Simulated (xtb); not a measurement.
# Energy and gradient calculation, with input and output: C3H3NSZn

The run: energy and gradient calculation of C3H3NSZn, SMILES S=CN1C=[C]1[ZnH]. Method and program: GFN-FF (xtb 6.7.1).

The geometry comes from this level: GFN2-xTB.

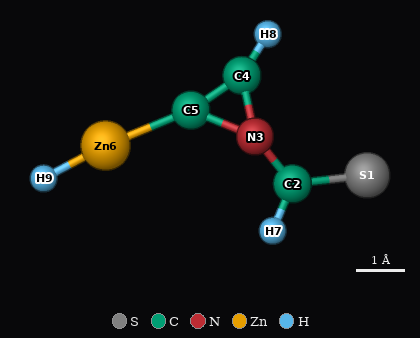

Figure 1. The structure as given in the input (ball-and-stick view, seen on its broad side; atoms are numbered from 1 in the order of the input). Sticks mark near contacts. Bond lengths as drawn: C–C 1.31 Å, C–H 1.06 to 1.09 Å, C–N 1.32 to 1.51 Å, C–S 1.64 Å, C–Zn 1.96 Å and H–Zn 1.48 Å.

**Results in brief**

```tsv
quantity	value
outcome	converged
total energy	−1.300173 hartree
dispersion energy	−0.005035 hartree
largest force	7.318 eV/Å
dipole moment	1.90 D
hardware	1 thread of Intel Xeon @ 2.50GHz (Skylake/Cascade Lake), 128 GiB of memory available, shared host
peak memory	0.069 GiB
```

**Input (input.xyz)**
```
9
C3H3NSZn
S      1.43779000    -2.38103000    -1.31130000
C      1.15889000    -1.16965000    -0.23986000
N      0.54249000    -0.03795000    -0.54375000
C     -0.64005000     0.29806000    -1.23769000
C     -0.62395000     0.77417000    -0.02078000
Zn    -1.10085000     1.53465000     1.71776000
H      1.63609000    -1.18026000     0.73996000
H     -1.06984000     0.11376000    -2.19164000
H     -1.34058000     2.04826000     3.08730000
```

Run as:
```bash
xtb --uhf 0 --grad --gff -- input.xyz | tee out.txt
```

**Log**
```
* xtb version 6.7.1
   ID    Z sym.   atoms
    1   16 S      1
    2    6 C      2, 4, 5
    3    7 N      3
    4   30 Zn     6
    5    1 H      7-9

           -------------------------------------------------
          |                Calculation Setup                |
           -------------------------------------------------

          program call               : xtb --uhf 0 --grad --gff -- input.xyz
          coordinate file            : input.xyz
          omp threads                :                     1

          ==================== Thresholds ====================
          CN  :   150.00000
          rep :   500.00000
          disp:  2500.00000
          HB1 :   250.00000
          HB2 :   450.00000

          Pauling EN used:
          Z : 1  EN :  2.20
          Z : 6  EN :  2.55
          Z : 7  EN :  3.04
          Z :16  EN :  2.58
          Z :30  EN :  1.65
          electric field strengths (au): 0.000

           -------------------------------------------------
          |           Force Field Initialization            |
           -------------------------------------------------

          distances ...
          ----------------------------------------
          generating topology and atomic info file ...
          pair mat ...
          computing topology distances matrix with Floyd-Warshall algo ...
          making topology EEQ charges ...
          #fragments for EEQ constrain: 1
          ----------------------------------------
          generating topology and atomic info file ...
          pair mat ...
          computing topology distances matrix with Floyd-Warshall algo ...
          making topology EEQ charges ...
          #fragments for EEQ constrain: 1
          rings ...
          # BATM   36
          # H in HB   3

  atom   neighbors  erfCN metchar sp-hybrid imet pi  qest     coordinates
    1  S       1    1.05   0.00         2    0    1  -0.087    2.717029   -4.499495   -2.477998
    2  C       3    2.79   0.00         2    0    1   0.016    2.189985   -2.210318   -0.453270
    3  N       3    2.84   0.00         3    0    1  -0.132    1.025158   -0.071715   -1.027539
    4  C       3    2.79   0.00         2    0    1  -0.007   -1.209519    0.563252   -2.338895
    5  C       3    2.77   0.00         2    0    1  -0.013   -1.179095    1.462969   -0.039269
    6  Zn      2    1.90   0.05         2    2    0   0.144   -2.080305    2.900068    3.246096
    7  H       1    0.97   0.00         0    0    0   0.045    3.091762   -2.230368    1.398322
    8  H       1    0.98   0.00         0    0    0   0.043   -2.021705    0.214975   -4.141599
    9  H       1    0.97   0.01         0    0    0  -0.008   -2.533329    3.870650    5.834151

          #atoms :   9
          #bonds :   9
          #angl  :   13
          #tors  :   17
          #nmol  :   1
          #optfrag :   1
           -------------------------------------------------
          |                   G F N - F F                   |
          |          A general generic force-field          |
          |                  Version 1.0.3                  |
           -------------------------------------------------
          Number of HB bonds (bound hydrogen)     156
          Number of HB bonds (unbound hydrogen)   24
          Number of XB bonds                      0

 E+G (total)                   0 d,  0 h,  0 min,  0.000 sec
 distance/D3 list               ...        0 min,  0.000 sec (  0.733%)
 non bonded repulsion           ...        0 min,  0.000 sec ( 11.723%)
 dCN                            ...        0 min,  0.000 sec (  4.110%)
 EEQ energy and q               ...        0 min,  0.000 sec (  8.642%)
 D3                             ...        0 min,  0.000 sec ( 11.241%)
 EEQ gradient                   ...        0 min,  0.000 sec (  2.074%)
 bonds                          ...        0 min,  0.000 sec (  7.022%)
 bend and torsion               ...        0 min,  0.000 sec ( 20.205%)
 bonded ATM                     ...        0 min,  0.000 sec (  5.859%)
 HB/XB (incl list setup)        ...        0 min,  0.000 sec ( 22.781%)

         :::::::::::::::::::::::::::::::::::::::::::::::::::::
         ::                     SUMMARY                     ::
         :::::::::::::::::::::::::::::::::::::::::::::::::::::
         :: total energy              -1.300172798988 Eh    ::
         :: gradient norm              0.236939034677 Eh/a0 ::
         ::.................................................::
         :: bond energy               -1.636527258997 Eh    ::
         :: angle energy               0.269488399022 Eh    ::
         :: torsion energy             0.019046459387 Eh    ::
         :: repulsion energy           0.061372265708 Eh    ::
         :: electrostat energy        -0.008712082917 Eh    ::
         :: dispersion energy         -0.005034684491 Eh    ::
         :: HB energy                 -0.000000100392 Eh    ::
         :: XB energy                  0.000000000000 Eh    ::
         :: bonded atm energy          0.000194203693 Eh    ::
         :: external energy            0.000000000000 Eh    ::
         :: add. restraining           0.000000000000 Eh    ::
         :: total charge               0.000000000000 e     ::
         :::::::::::::::::::::::::::::::::::::::::::::::::::::

           -------------------------------------------------
          |                Property Printout                |
           -------------------------------------------------

molecular dipole:
                 x           y           z       tot (Debye)
 q only:       -0.411       0.410       0.469       1.899

           -------------------------------------------------
          | TOTAL ENERGY               -1.300172798988 Eh   |
          | GRADIENT NORM               0.236939034677 Eh/α |
           -------------------------------------------------
########################################################################
[WARNING] Runtime exception occurred
-1- gfnff_setup: Could not read topology file.
########################################################################

------------------------------------------------------------------------
------------------------------------------------------------------------
 total:
 *  cpu-time:     0 d,  0 h,  0 min,  0.003 sec
 * ratio c/w:     1.000 speedup
 SCF:
 *  cpu-time:     0 d,  0 h,  0 min,  0.000 sec
 * ratio c/w:     1.000 speedup
```

**Standard error**
```
normal termination of xtb
```
